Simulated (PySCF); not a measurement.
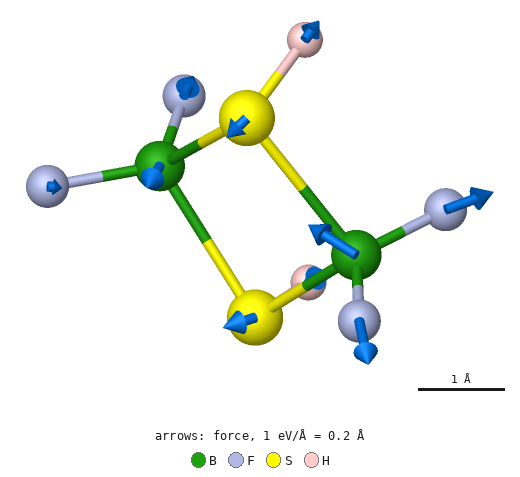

Starting geometry of B2H2S2F4 with the computed forces as blue arrows. The picture is a ball-and-stick view, seen from a free direction.

The start comes from GFN2-xTB. Its atoms were then displaced at random by about 0.03 Å.

Theory: PBE0-D3(BJ)/def2-SVP geometry optimisation, gas phase in PySCF 2.14.0, density-fitted response routines. 

> Is this structure relaxed? If not, where do the atoms go?

It isn't relaxed: the largest force vector, on an F atom, is 4.04 eV/Å. The final displacements have little in common with the starting forces (cosine between the two patterns 0.05). After 21 geometry steps the energy has fallen by 13.0 kcal/mol. An F atom moves most after the best rigid fit: 0.50 Å. Largest moves by element: F 0.50 Å, H 0.48 Å, S 0.29 Å, B 0.13 Å. Near-neighbour distances that change, for instance: B–S 2.124 → 2.023 Å, B–S 2.100 → 2.020 Å, B–F 1.262 → 1.338 Å, H–S 1.287 → 1.351 Å. Bond angles that change, for instance: F–B–F 123.5° → 118.4°, S–B–S 92.7° → 97.1°, F–B–S 106.6° → 110.8°. Among other motions, torsion angles change about B–S by about 25°, B–S by about 20°.

The PBE0-D3(BJ)/def2-SVP geometry optimisation behind this (10 atoms in its input) took 2.6 min of wall time on one thread of Arm Neoverse V1, with a peak memory of 0.49 GiB. The host was shared, so the time is rough.
